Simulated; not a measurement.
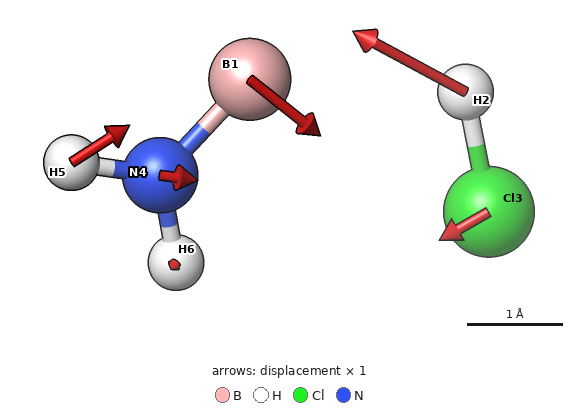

This is a relaxation of BNH$_{3}$Cl. The starting structure is drawn; red arrows show the displacements, at their true length. The two geometries are superimposed by the best rigid fit.

A ball-and-stick model, seen at a tilt.

The run was meant to prepare an end point of a later path (reaction) calculation, from a guessed geometry; whether the relaxed structure still is that end point isn't judged here.

Theory: RKS B3LYP/6-31G* in the program. Set-up: no spin polarisation; force threshold 0.03 eV/Å; at most 50 steps.

What did the optimiser do to the structure, and how much energy did it gain?

Answer. H2 moves most after the best rigid fit: 1.48 Å. By element the largest moves are H 1.48 Å, B 1.04 Å, Cl 0.62 Å, N 0.44 Å. Some distances before and after: B1–Cl3 3.074 → 1.788 Å, H2–Cl3 1.340 → 2.579 Å, B1–H2 2.379 → 1.190 Å, B1–N4 1.382 → 1.389 Å. New bonds form, among them: B1–Cl3 (3.07 → 1.79 Å), B1–H2 (2.38 → 1.19 Å). Bonds break, among them: H2–Cl3 (1.34 → 2.58 Å). Over 20 accepted moves (21 points after the start) the energy falls by 4.330 eV. The largest force component goes from 0.85 to 0.0022 eV/Å. The line search rejected the trial step at point 8 of the run, counted from 0.

Limits of the set-up: the start holds two separate molecules, 2.4 Å apart at their closest, whose relative position is a soft coordinate and is computed without a dispersion correction.

The B3LYP/6-31G* relaxation behind this (6 atoms in its input) took 39 s of wall time on one thread of Arm Neoverse V1, with a peak memory of 0.12 GiB. Launch command: `dft run input.yaml --threads 1 --pin off --max-ram 2048MiB --backend cpu --events-out ev --progress --plain --runs-dir out`. The host was shared with other jobs. The program was a development build.
